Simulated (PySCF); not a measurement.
# One shape, several levels: NCO (SMILES [N]=C=O)

Wanted: a comparison of 6 runs (UHF/STO-3G, U-revPBE/cc-pVTZ, U-wB97X/cc-pVTZ, UB2PLYP/cc-pVTZ, UCAM-B3LYP/cc-pVTZ, UM06-L/cc-pVTZ) of NCO. 

Program for the calculation: PySCF 2.14.0.

7 further runs of the same task are left out: 1 that didn't finish, 6 set aside as unsound or not needed. Runs told in other sessions of the task aren't counted.

## 1. Starting point

NCO has 3 atoms, charge 0, and is taken as a doublet. As SMILES, `[N]=C=O`. Geometry: relaxed at PBE0-D4/def2-TZVP.

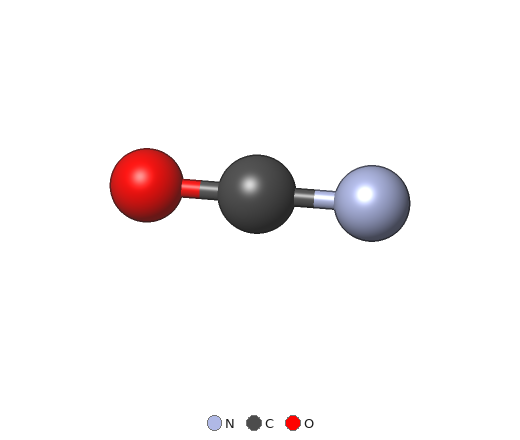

Viewed from a chosen angle; nitrogen light blue, carbon dark grey, oxygen red.

## 2. A single-point energy at UHF/STO-3G (run 1)

File input.py:

```python
from pyscf import gto

mol = gto.M(
    atom='''
N      1.829633     0.799543     1.094529
C     -0.026078    -0.011338    -0.015685
O     -1.803555    -0.788205    -1.079034
''',
    max_memory=1860,
    unit='bohr',
    basis='sto-3g',
    verbose=3,
    spin=1,
    charge=0,
)

mf = mol.UHF()
mf.conv_tol = 1e-10
mf.kernel()
if not mf.converged:
    mf = mf.newton().run(mf.mo_coeff, mf.mo_occ)

etot = mf.e_tot
print('Final energy', etot)
```

Launch:

```
$ OMP_NUM_THREADS=1 python input.py
```

The program printed:

```text
converged SCF energy = -164.914867231668  <S^2> = 0.99777024  2S+1 = 2.2340727
Final energy -164.9148672316681
```

It took 0.85 s on 1 thread of Arm Neoverse V1, shared host; peak memory 0.12 GiB.

## 3. A single-point energy at U-revPBE/cc-pVTZ (run 2)

File geometry.xyz:

```xyz
3

N      0.968200     0.423100     0.579200
C     -0.013800    -0.006000    -0.008300
O     -0.954400    -0.417100    -0.571000
```

File calc.py:

```python
from pyscf import gto, dft

mol = gto.M(
    atom='geometry.xyz',
    verbose=4,
    basis='cc-pvtz',
    max_memory=1860,
    spin=1,
)

myscf = dft.UKS(mol, xc='revpbe')
myscf.grids.level = 5
myscf.conv_tol = 1e-10
myscf.kernel()
if not myscf.converged:
    myscf = myscf.newton().run(myscf.mo_coeff, myscf.mo_occ)

e_final = myscf.e_tot
print('Final energy', e_final)
```

Launch:

```
$ OMP_NUM_THREADS=1 python calc.py
```

The program printed:

```text
PySCF version 2.14.0

[... 53 lines left out ...]
WARN: beta  nocc = 10  HOMO -0.306816343972367 >= LUMO -0.306816329487543
[... 50 lines left out ...]
converged SCF energy = -168.027528588499  <S^2> = 0.75598097  2S+1 = 2.0059721
Final energy -168.02752858849868
```

It took 17 s on 1 thread of Arm Neoverse V1, shared host; peak memory 0.44 GiB.

Runs 3 to 5 aren't shown in full; the table further down has their settings and results.

## 4. The energy at UM06-L/cc-pVTZ (run 6)

File start.xyz:

```xyz
3

N      0.968200     0.423100     0.579200
C     -0.013800    -0.006000    -0.008300
O     -0.954400    -0.417100    -0.571000
```

File job.py:

```python
from pyscf import gto, dft

mol = gto.M(
    atom='start.xyz',
    basis='cc-pvtz',
    spin=1,
    max_memory=1860,
    verbose=4,
)

myscf = dft.UKS(mol, xc='m06-l')
myscf.conv_tol = 1e-10
myscf.grids.level = 5
myscf.kernel()
if not myscf.converged:
    myscf = myscf.newton().run(myscf.mo_coeff, myscf.mo_occ)

e_tot = myscf.e_tot
print(f'total energy: {e_tot:.8f} hartree')
```

Launch:

```
$ OMP_NUM_THREADS=1 python job.py
```

The program printed:

```text
PySCF version 2.14.0

[... 51 lines left out ...]
WARN: beta  nocc = 10  HOMO -0.318743836069323 >= LUMO -0.31874329001779
[... 1 line left out ...]
WARN: HOMO -0.318743290017791 >= LUMO -0.31874329001779
[... 110 lines left out ...]
converged SCF energy = -168.047500849475  <S^2> = 0.76023779  2S+1 = 2.0102117
total energy: -168.04750085 hartree
```

Run time: 77 s. Hardware: 1 thread of Arm Neoverse V1, shared host; peak memory 0.49 GiB.

## 5. The series

```
run               level  integration grid  frozen core orbitals  energy (Eh)  dipole moment (D)  HOMO energy (eV)  LUMO energy (eV)  wall time
  1          UHF/STO-3G                 –                     –  -164.914867               1.20             -8.94              4.45     0.85 s
  2    U-revPBE/cc-pVTZ                 5                     –  -168.027529               0.81             -7.47             -6.99       17 s
  3     U-wB97X/cc-pVTZ                 5                     –  -168.016658               0.71            -11.44             -3.44       25 s
  4     UB2PLYP/cc-pVTZ                 5                     3  -167.949942               0.70            -10.31             -3.85       20 s
  5  UCAM-B3LYP/cc-pVTZ                 5                     –  -167.998680               0.72            -10.47             -4.60       24 s
  6      UM06-L/cc-pVTZ                 5                     –  -168.047501               0.80             -7.70             -6.63       77 s
```

## 6. Results

| quantity | value |
| --- | --- |
| run 6: total energy | -168.04750 Eh |
| run 6: dipole moment | 0.80 D |
| run 6: HOMO energy (highest over α and β) | -7.70 eV |
| run 6: LUMO energy (lowest over α and β) | -6.63 eV |
| run 6: ⟨S²⟩ | 0.760 |

In words: The dipole moment (its size) runs from 0.70 D (UB2PLYP/cc-pVTZ) to 1.20 D (UHF/STO-3G). The two ends differ in method and basis. A double hybrid's value is that of its SCF part. Totals of different functionals can't be ranked against each other. In run 1 the basis is minimal, so the values are rough. Spin contamination of the reference: run 1 ⟨S²⟩ = 1.00. All runs together took 2.7 min, the longest 77 s.
